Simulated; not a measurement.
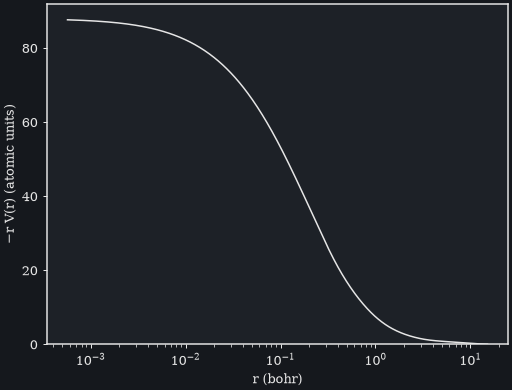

Atomic radium (Ra) in the configuration [Rn] 7s2. The calculation used the in-house radial solver at this level: scalar-relativistic Kohn-Sham, LDA (Slater exchange, VWN5 correlation), spin-polarised, spherical densities, finite nucleus.

The plot shows the screened charge −r V(r) of the Kohn-Sham potential.

> Read the plot.

Close to the nucleus it reaches 87.7, near the nuclear charge 88; inside the finite nucleus, left of the plot, it would fall to zero. It falls through 44, midway between the nuclear and the ionic charge, at r = 0.15 bohr, and stands at 0.08 at the end of the plot (r = 15 bohr); the net charge is 0. The exact potential would level off one unit above the net charge.

Time and hardware: the run behind this took 7.8 s (wall time) on one thread (processor not recorded).
